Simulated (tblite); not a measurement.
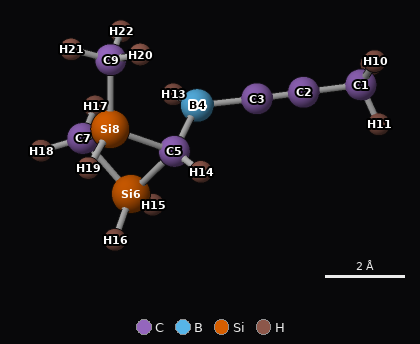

Fig. 1: The structure as given in the input (ball-and-stick view, seen at a tilt; atoms are numbered from 1 in the order of the input). Bond lengths as drawn: B–C 1.53 to 1.59 Å, B–H 1.19 Å, C–C 1.20 to 1.48 Å, C–H 1.08 to 1.12 Å, C–Si 1.86 to 1.89 Å and H–Si 1.46 Å.

# Geometry relaxation of C$_{6}$H$_{13}$BSi$_{2}$ (part 1 of 4)

System: C$_{6}$H$_{13}$BSi$_{2}$.
Method: GFN2-xTB geometry optimisation, gas phase (tblite 0.8.0).

It belongs to a series of runs on one base structure; here: BH inserted into a C-C bond.

**Input**
```
{"job": {"kind": "relax", "xc": "GFN2-xTB", "basis": "xTB"}, "charge": 0, "multiplicity": 1}
C      4.581000     0.762600     0.186900
C      3.149200     0.425600     0.041500
C      1.994700     0.125900    -0.077500
B      0.516900    -0.240000    -0.267100
C     -0.465600    -0.107100     0.971400
Si    -1.274300    -1.789200     1.258900
C     -2.284100    -1.392400    -0.266600
Si    -2.173200     0.383400     0.339800
C     -2.135900     1.646700    -1.019700
H      4.703900     1.839800     0.049600
H      4.888800     0.425500     1.191900
H      5.208100     0.236500    -0.569200
H      0.310800    -1.127500    -1.039200
H     -0.116100     0.411500     1.851100
H     -0.355100    -2.913400     1.149300
H     -2.057700    -1.713600     2.493400
H     -1.681500    -1.520700    -1.157800
H     -3.298700    -1.826100    -0.267700
H     -3.119500     0.607100     1.427800
H     -1.685300     2.597400    -0.647300
H     -3.181000     1.864700    -1.350900
H     -1.536000     1.322700    -1.902500
```

The first line tells a small driver script what to run in tblite; the rest is the geometry in Å.

Machine: 1 CPU thread, shared host.

Launched with:
```bash
OMP_NUM_THREADS=1 python <driver script> task.json out
```

**Output**
```
step      E/eV     max force
  0    -653.75645    2.052
  1    -653.90153    3.973
  2    -654.08500    1.370
  3    -654.18430    0.772
  4    -654.27922    0.619
  5    -654.30998    0.544
  6    -654.33711    0.386
  7    -654.35508    0.380
  8    -654.37549    0.354
  9    -654.39429    0.296
 10    -654.41253    0.318
 11    -654.42982    0.341
 12    -654.44674    0.303
 13    -654.46299    0.286
 14    -654.47784    0.243
 15    -654.48933    0.224
 16    -654.49747    0.186
 17    -654.50367    0.167
 18    -654.50923    0.182
 19    -654.51513    0.190
 20    -654.52176    0.230
 21    -654.52838    0.193
 22    -654.53391    0.164
 23    -654.53814    0.146
 24    -654.54178    0.175
 25    -654.54567    0.185
 26    -654.54968    0.129
 27    -654.55303    0.111
 28    -654.55559    0.138
 29    -654.55803    0.186
 30    -654.56099    0.191
 31    -654.56456    0.156
 32    -654.56821    0.154
 33    -654.57144    0.167
 34    -654.57453    0.158
 35    -654.57790    0.176
 36    -654.58186    0.189
 37    -654.58610    0.187
 38    -654.58964    0.163
 39    -654.59218    0.123
 40    -654.59428    0.107
 41    -654.59666    0.144
 42    -654.59973    0.145
 43    -654.60294    0.256
 44    -654.60590    0.128
 45    -654.60840    0.103
 46    -654.61035    0.110
 47    -654.61203    0.111
 48    -654.61589    0.147
 49    -654.62002    0.165
 50    -654.62397    0.124
 51    -654.62710    0.127
 52    -654.62977    0.136
 53    -654.63210    0.114
 54    -654.63443    0.100
 55    -654.63615    0.117
 56    -654.63755    0.088
 57    -654.63884    0.083
 58    -654.64054    0.082
 59    -654.64240    0.089
 60    -654.64403    0.080
 61    -654.64523    0.081
 62    -654.64623    0.078
 63    -654.64708    0.077
 64    -654.64793    0.065
 65    -654.64879    0.054
 66    -654.64962    0.057
 67    -654.65005    0.044
 68    -654.65056    0.048
 69    -654.65111    0.052
 70    -654.65172    0.062
 71    -654.65226    0.060
 72    -654.65274    0.051
 73    -654.65325    0.049
 74    -654.65393    0.069
 75    -654.65483    0.089
 76    -654.65572    0.104
 77    -654.65669    0.081
 78    -654.65762    0.070
 79    -654.65899    0.093
 80    -654.65988    0.082
 81    -654.66165    0.090
 82    -654.66320    0.090
 83    -654.66371    0.132
 84    -654.66503    0.060
 85    -654.66572    0.047
 86    -654.66641    0.049
 87    -654.66693    0.051
 88    -654.66778    0.050
 89    -654.66837    0.047
 90    -654.66880    0.049
 91    -654.66917    0.036
 92    -654.66975    0.043
 93    -654.67012    0.059
 94    -654.67051    0.040
 95    -654.67092    0.041
 96    -654.67125    0.048
 97    -654.67152    0.045
 98    -654.67183    0.045
 99    -654.67222    0.041
100    -654.67255    0.055
101    -654.67282    0.042
102    -654.67299    0.029
103    -654.67310    0.021
104    -654.67319    0.024
105    -654.67326    0.096
106    -654.67339    0.027
107    -654.67354    0.060
108    -654.67365    0.055
109    -654.67376    0.034
110    -654.67390    0.022
111    -654.67404    0.053
112    -654.67419    0.057
113    -654.67434    0.033
114    -654.67452    0.031
115    -654.67474    0.058
116    -654.67503    0.076
117    -654.67532    0.067
118    -654.67555    0.028
119    -654.67569    0.032
120    -654.67580    0.045
121    -654.67593    0.045
122    -654.67611    0.025
123    -654.67629    0.027
124    -654.67645    0.043
125    -654.67662    0.051
126    -654.67681    0.041
127    -654.67698    0.026
128    -654.67711    0.030
129    -654.67723    0.035
130    -654.67734    0.028
131    -654.67751    0.029
132    -654.67772    0.040
133    -654.67800    0.046
134    -654.67827    0.041
135    -654.67847    0.035
136    -654.67860    0.026
137    -654.67871    0.024
138    -654.67881    0.032
139    -654.67893    0.037
140    -654.67911    0.043
141    -654.67935    0.042
142    -654.67960    0.038
143    -654.67983    0.024
144    -654.67995    0.017
145    -654.68000    0.014
146    -654.68003    0.013
147    -654.68005    0.010
```

**Trajectory as extended XYZ (Å, eV, eV/Å), 37 of the 148 frames kept, from step=0 to step=147**
```
22
Properties=species:S:1:pos:R:3:forces:R:3 step=0 energy=-653.75645
C     4.5810    0.7626    0.1869   -0.5540  -0.6900  -0.1340
C     3.1492    0.4256    0.0415    1.8760   0.4230  -0.0370
C     1.9947    0.1259   -0.0775   -1.7170  -0.0070  -0.4340
B     0.5169   -0.2400   -0.2671    0.9680  -0.9930   1.5120
C    -0.4656   -0.1071    0.9714    0.8370   0.4700  -0.4520
Si   -1.2743   -1.7892    1.2589    0.7100  -0.9940   0.4640
C    -2.2841   -1.3924   -0.2666   -1.4810  -0.5410   0.2490
Si   -2.1732    0.3834    0.3398   -0.2290   0.5080  -0.3120
C    -2.1359    1.6467   -1.0197   -0.2060   1.2930  -0.9050
H     4.7039    1.8398    0.0496    0.0570  -0.1830   0.2220
H     4.8888    0.4255    1.1919    0.0480   0.3810  -0.4020
H     5.2081    0.2365   -0.5692   -0.5320   0.2860   0.4490
H     0.3108   -1.1275   -1.0392    0.0760   0.7900  -0.1530
H    -0.1161    0.4115    1.8511    0.3780   0.2260   0.0260
H    -0.3551   -2.9134    1.1493   -0.0230  -0.2030   0.1710
H    -2.0577   -1.7136    2.4934    0.0350  -0.2190   0.0070
H    -1.6815   -1.5207   -1.1578   -0.6980  -0.3330  -0.0790
H    -3.2987   -1.8261   -0.2677    0.6600   0.0000  -0.6740
H    -3.1195    0.6071    1.4278   -0.1850   0.2350   0.0830
H    -1.6853    2.5974   -0.6473   -0.4480  -0.6670  -0.4240
H    -3.1810    1.8647   -1.3509    0.9930  -0.0300   0.1000
H    -1.5360    1.3227   -1.9025   -0.5650   0.2470   0.7230
22
Properties=species:S:1:pos:R:3:forces:R:3 step=4 energy=-654.27922
C     4.5555    0.7496    0.1835    0.2970  -0.0860   0.0100
C     3.1643    0.4230    0.0227    0.1670   0.0590   0.0100
C     1.9943    0.1601   -0.0942   -0.0510  -0.0340   0.1110
B     0.5890   -0.3325   -0.1631   -0.1480  -0.0700   0.0610
C    -0.4410   -0.0902    0.9657   -0.0510  -0.1440   0.2300
Si   -1.2382   -1.8185    1.2708    0.1570  -0.1240   0.0760
C    -2.3224   -1.4051   -0.2295   -0.5680  -0.2460  -0.0060
Si   -2.1765    0.4090    0.3100    0.0550  -0.2160   0.3490
C    -2.1460    1.6883   -1.0419   -0.0960   0.1800  -0.0260
H     4.7062    1.8148    0.0707    0.0040   0.3200   0.0080
H     4.8958    0.4522    1.1729    0.0000  -0.0040   0.1330
H     5.1759    0.2429   -0.5528   -0.0170  -0.1060  -0.1270
H     0.3190   -1.0540   -1.0539    0.0640   0.1840  -0.1250
H    -0.0809    0.4342    1.8463    0.0970   0.1150  -0.0560
H    -0.3388   -2.9597    1.1664   -0.0220  -0.1530   0.1300
H    -2.0489   -1.7396    2.4945    0.1420  -0.2140  -0.0240
H    -1.7634   -1.5529   -1.1479   -0.2330  -0.1580  -0.0080
H    -3.3067   -1.8574   -0.3308    0.1350  -0.0130  -0.0320
H    -3.1296    0.6340    1.4270    0.1280   0.1910  -0.2220
H    -1.7024    2.5989   -0.6722    0.0060   0.2780  -0.0790
H    -3.1530    1.8851   -1.3699   -0.1550   0.2280  -0.2110
H    -1.5627    1.3371   -1.8783    0.0880   0.0140  -0.2020
22
Properties=species:S:1:pos:R:3:forces:R:3 step=8 energy=-654.37549
C     4.5804    0.7560    0.1834   -0.1340   0.0630  -0.0060
C     3.1794    0.4280    0.0214   -0.0300   0.0260   0.0940
C     2.0038    0.1625   -0.0701    0.1300  -0.0900   0.1820
B     0.5967   -0.3555   -0.1312    0.0850   0.2600  -0.1450
C    -0.4380   -0.1135    0.9954   -0.0020  -0.0190  -0.1270
Si   -1.2208   -1.8501    1.2734   -0.1590  -0.0620  -0.0900
C    -2.3665   -1.4320   -0.2086    0.2490   0.0400   0.0380
Si   -2.1677    0.3978    0.3154    0.0170   0.0990  -0.3300
C    -2.1580    1.7129   -1.0494    0.0270  -0.0430  -0.0270
H     4.7106    1.8377    0.0785    0.0850  -0.1590  -0.0300
H     4.9016    0.4588    1.1860    0.0470   0.0290  -0.1360
H     5.1714    0.2286   -0.5692    0.0440   0.1230   0.1010
H     0.3303   -1.0004   -1.0788   -0.0200   0.0410  -0.0330
H    -0.0559    0.4572    1.8402   -0.0710  -0.1260   0.0350
H    -0.3349   -3.0057    1.1951   -0.0070  -0.1030   0.0480
H    -2.0205   -1.7904    2.4970    0.0500  -0.1850   0.1130
H    -1.8304   -1.5895   -1.1413   -0.0170  -0.0610   0.0190
H    -3.3335   -1.8873   -0.3456   -0.2430  -0.0590   0.2500
H    -3.1184    0.6815    1.3997   -0.0090   0.1590   0.0160
H    -1.7114    2.6401   -0.6973   -0.0760  -0.0680  -0.0670
H    -3.1619    1.9293   -1.4073    0.1070   0.0120   0.0340
H    -1.5667    1.3534   -1.8909   -0.0730   0.1240   0.0610
22
Properties=species:S:1:pos:R:3:forces:R:3 step=12 energy=-654.44674
C     4.5900    0.7690    0.1836    0.0730  -0.0400   0.0400
C     3.1926    0.4419    0.0486    0.0040  -0.0230   0.0250
C     2.0266    0.1358   -0.0036   -0.1030   0.0630  -0.0820
B     0.6029   -0.3086   -0.1488   -0.0120  -0.2640   0.1140
C    -0.4412   -0.1382    0.9862   -0.1150   0.0720  -0.1420
Si   -1.2327   -1.8924    1.2634    0.1600   0.1320   0.0960
C    -2.3900   -1.4574   -0.1940   -0.1670   0.0610  -0.0020
Si   -2.1605    0.3983    0.2742   -0.0740  -0.0470   0.1560
C    -2.1647    1.7319   -1.0672    0.0180   0.0350  -0.0820
H     4.7367    1.8405    0.0727    0.0290   0.0860  -0.0170
H     4.9217    0.4672    1.1751    0.1260   0.0210   0.0800
H     5.1834    0.2445   -0.5649    0.0110   0.0150  -0.0320
H     0.3374   -0.9442   -1.1087    0.0340   0.1810  -0.0300
H    -0.0637    0.4329    1.8398   -0.1710  -0.2460  -0.0470
H    -0.3432   -3.0603    1.2297   -0.0750   0.0530  -0.0770
H    -1.9810   -1.8837    2.5263    0.0230  -0.0650  -0.0020
H    -1.8820   -1.6396   -1.1379   -0.0770  -0.1000   0.0030
H    -3.3819   -1.9063   -0.2762    0.1870   0.1480   0.1610
H    -3.0976    0.7613    1.3643    0.0890   0.0160  -0.1130
H    -1.7318    2.6650   -0.7274    0.0780   0.0110   0.1410
H    -3.1563    1.9678   -1.4321   -0.1310  -0.0990   0.0120
H    -1.5749    1.3939   -1.9072    0.0950  -0.0090  -0.2010
22
Properties=species:S:1:pos:R:3:forces:R:3 step=16 energy=-654.49747
C     4.6052    0.7778    0.1927    0.0430   0.0320   0.0120
C     3.2019    0.4456    0.0769    0.0590  -0.0300   0.0470
C     2.0360    0.1307    0.0328    0.0760   0.0220  -0.0410
B     0.6159   -0.3222   -0.1376    0.0320   0.0530  -0.0380
C    -0.4637   -0.1497    0.9546    0.0520  -0.1170   0.1350
Si   -1.2211   -1.9006    1.2678   -0.1070  -0.0510  -0.0420
C    -2.4143   -1.4615   -0.1733    0.0780  -0.0260   0.0760
Si   -2.1682    0.4014    0.2443    0.0470   0.0270  -0.1350
C    -2.1634    1.7477   -1.0987    0.0220  -0.0600  -0.0270
H     4.7614    1.8497    0.0675   -0.0720   0.0150   0.0380
H     4.9656    0.4817    1.1781    0.0410   0.0330   0.0240
H     5.1926    0.2604   -0.5661   -0.0400  -0.0520  -0.0300
H     0.3491   -0.8615   -1.1463    0.0170  -0.0010  -0.1130
H    -0.1041    0.3682    1.8369   -0.0200   0.0990   0.1250
H    -0.3625   -3.0935    1.2362   -0.0110   0.0940  -0.1550
H    -1.9438   -1.9697    2.5485    0.0240   0.0790  -0.0510
H    -1.9478   -1.6999   -1.1284   -0.0840  -0.0060   0.0480
H    -3.4038   -1.8985   -0.1879   -0.1230   0.0220   0.0660
H    -3.0709    0.8310    1.3227   -0.0540  -0.0020   0.0550
H    -1.7359    2.6766   -0.7256   -0.0100  -0.1210   0.0030
H    -3.1684    1.9745   -1.4468    0.0640  -0.0700   0.0100
H    -1.5703    1.4311   -1.9523   -0.0350   0.0610  -0.0070
22
Properties=species:S:1:pos:R:3:forces:R:3 step=20 energy=-654.52176
C     4.6217    0.7837    0.2012   -0.0450  -0.0420   0.0140
C     3.2191    0.4396    0.1017   -0.0250  -0.0010   0.0210
C     2.0517    0.1332    0.0346   -0.0380  -0.0270  -0.0030
B     0.6258   -0.3172   -0.1413    0.0060   0.0600   0.0130
C    -0.4596   -0.1712    0.9645    0.0620   0.1180  -0.0800
Si   -1.2343   -1.9096    1.2639    0.0780   0.0130   0.0180
C    -2.4286   -1.4673   -0.1535   -0.2120   0.0190  -0.0570
Si   -2.1589    0.3994    0.2230    0.0710  -0.0910   0.1990
C    -2.1571    1.7380   -1.1185    0.0050  -0.0470   0.0260
H     4.7551    1.8589    0.0731   -0.0090  -0.0320  -0.0030
H     4.9983    0.4968    1.1847    0.0400   0.0240  -0.0400
H     5.1879    0.2582   -0.5711    0.0080   0.0530   0.0570
H     0.3599   -0.8222   -1.1811    0.0240   0.0790   0.1550
H    -0.1312    0.3549    1.8606    0.0500  -0.0250  -0.0620
H    -0.3716   -3.0857    1.1925    0.0700  -0.0740  -0.1340
H    -1.9270   -1.9840    2.5505   -0.0590   0.0530   0.0770
H    -1.9945   -1.7294   -1.1149   -0.0700  -0.0370  -0.0100
H    -3.4312   -1.8801   -0.1284   -0.0480   0.0340   0.0040
H    -3.0646    0.8539    1.3080    0.0760  -0.0640  -0.1050
H    -1.7360    2.6547   -0.7186    0.0030   0.0270  -0.0160
H    -3.1657    1.9569   -1.4509   -0.0240   0.0020  -0.0290
H    -1.5697    1.4577   -1.9840    0.0380  -0.0410  -0.0450
22
Properties=species:S:1:pos:R:3:forces:R:3 step=24 energy=-654.54178
C     4.6303    0.7864    0.2128    0.0320   0.0300   0.0080
C     3.2315    0.4339    0.1323    0.0090   0.0070   0.0140
C     2.0656    0.1309    0.0439    0.0140   0.0110   0.0840
B     0.6401   -0.2994   -0.1376   -0.0260   0.0360   0.0290
C    -0.4473   -0.1774    0.9617   -0.0820  -0.0490   0.0140
Si   -1.2344   -1.9206    1.2598   -0.0040   0.0030  -0.0320
C    -2.4717   -1.4729   -0.1343    0.0920  -0.0220   0.0630
Si   -2.1381    0.3871    0.2198   -0.0670   0.0400  -0.1570
C    -2.1497    1.7219   -1.1350    0.0110   0.0190  -0.0050
H     4.7484    1.8614    0.0777    0.0000   0.0210  -0.0280
H     5.0408    0.5165    1.1852   -0.0080  -0.0330   0.0390
H     5.1870    0.2664   -0.5666    0.0520   0.0140  -0.0120
H     0.3741   -0.7606   -1.1890   -0.0490  -0.0260   0.0080
H    -0.1408    0.3385    1.8703    0.0990  -0.0090  -0.0530
H    -0.3682   -3.0975    1.1244   -0.0360   0.0350  -0.0550
H    -1.9140   -1.9949    2.5645    0.0720   0.0290  -0.0790
H    -2.0698   -1.7707   -1.1006   -0.0950   0.0080   0.0100
H    -3.4820   -1.8600   -0.0680   -0.0370   0.0480   0.0100
H    -3.0447    0.8723    1.2754   -0.0100  -0.0160   0.0660
H    -1.7392    2.6394   -0.7214   -0.0020   0.0090  -0.0410
H    -3.1625    1.9418   -1.4622    0.0250  -0.0480   0.0250
H    -1.5658    1.4767   -2.0171    0.0090  -0.1060   0.0900
```

Cost: the GFN2-xTB geometry optimisation behind this (22 atoms in its input) took 2.8 s of wall time on one thread of Arm Neoverse N1, with a peak memory of 0.18 GiB. The machine was shared with other jobs, which can slow a run.
